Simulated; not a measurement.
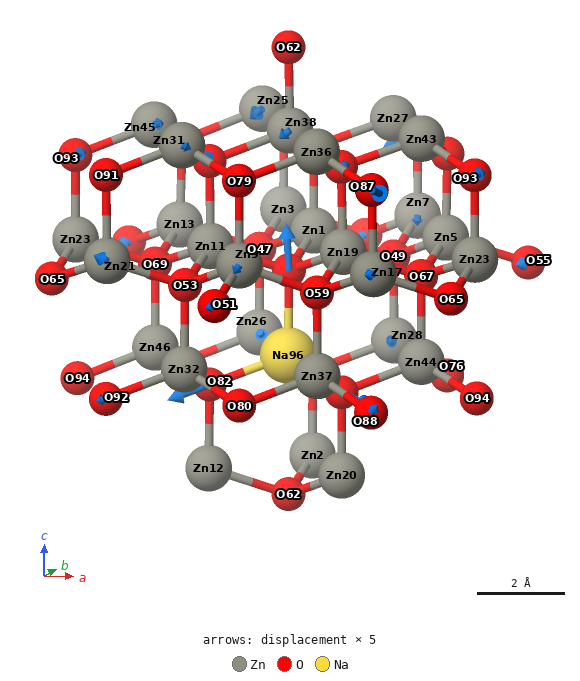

This is a relaxation of a defect cell of composition Zn₄₆O₄₈Na₂. The starting structure is drawn; blue arrows show the displacements, magnified 5 times.

The picture is a ball-and-stick view of the atoms within 5.8 Å of the atom that moves most (axes of the cell of the calculation (origin shifted)), seen slightly off an axis.

Level of theory: DFT, PBEsol, PAW, plane waves. Settings: plane-wave cutoff 420 eV; k-point mesh 1 × 1 × 1; mesh shifted by (0.25, 0.25, 0.25); collinear spin; atoms relaxed in a fixed cell; force threshold 0.03 eV/Å; at most 80 steps.

Question: Which element moves most?

Answer: Oxygen: up to 0.22 Å, against 0.10 Å for zinc.

Question: Describe the change and its energy.

Answer: Over 5 geometry steps the energy falls by 2.286 eV per cell of the calculation. Largest force component: 2.2 eV/Å at the start, 0.014 eV/Å at the end. The largest moves, 0.22 Å, are those of O atoms. Largest moves by element: O 0.22 Å, Zn 0.10 Å, Na 0.02 Å. The cell stays as it was. Near-neighbour distances that change, for instance: Na–O 1.947 → 2.175 Å, Na–O 1.986 → 2.195 Å, Na–O 1.973 → 2.178 Å, Na–O 1.998 → 2.180 Å. Among the angles between lasting bonds that change: Zn–O–Na 110.7° → 103.7°, O–Zn–O 108.8° → 103.0°, Zn–O–Zn 109.5° → 115.2°. The program noted that the starting moments weren't kept. Cost: 7.5 s on 1 × NVIDIA GB200 with 8 threads of Arm Neoverse-V2, peak memory 2.1 GiB.
